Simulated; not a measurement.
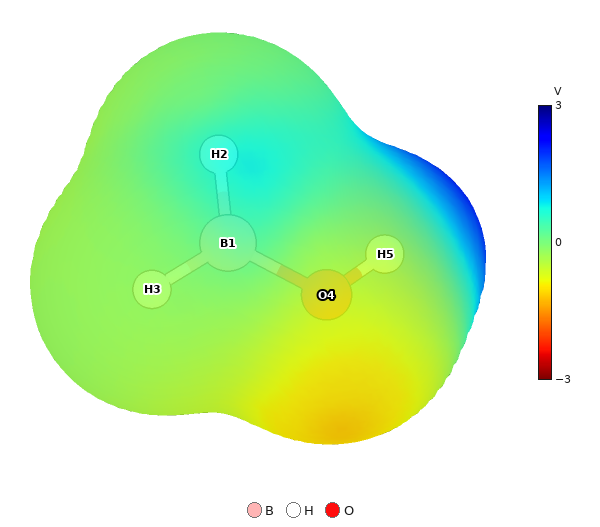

The picture shows: BH₃O. The electrostatic potential painted on the density surface at 0.001 e/bohr³, seen at a tilt; red is negative and blue positive.

These are results of RKS PBE0-D4/def2-TZVP, not measurements.

Input file:

```
crystal:
  periodic: [false, false, false]
  atoms:
    - { symbol: B, position_ang: [0.0, 0.0, 0.0] }
    - { symbol: H, position_ang: [0.0, 0.0, 1.19] }
    - { symbol: H, position_ang: [1.0305, 0.0, -0.595] }
    - { symbol: O, position_ang: [-1.2211, 0.0, -0.705] }
    - { symbol: H, position_ang: [-1.7308, -0.8467, -0.4965] }
basis:
  gaussian: { orbitals: def2-TZVP }
hamiltonian:
  xc: pbe0
  dispersion: d4
relax:
  f_tol: 0.02
  max_steps: 40
output:
  orbitals: {}
```

Launched as:

```sh
dft run input.yaml --threads 2 --pin off --max-ram 3072MiB --backend cpu --events-out ev --progress --plain --runs-dir out
```

The fields are those of the run's last geometry, not of the input's.

### Which sites attract a positive test charge, and which a negative one?

A positive charge is drawn to the negative regions and a negative charge to the positive ones. The most negative region (about −1.2 V) lies over O4, the most positive (about +2.3 V) over H5. O4 is a likely acceptor of a hydrogen bond.

Timing: the PBE0-D4/def2-TZVP relaxation behind this (5 atoms in its input) took 5.8 s on 2 threads of Arm Neoverse V1, with a peak memory of 0.11 GiB. The host was shared, and the program was a development build.
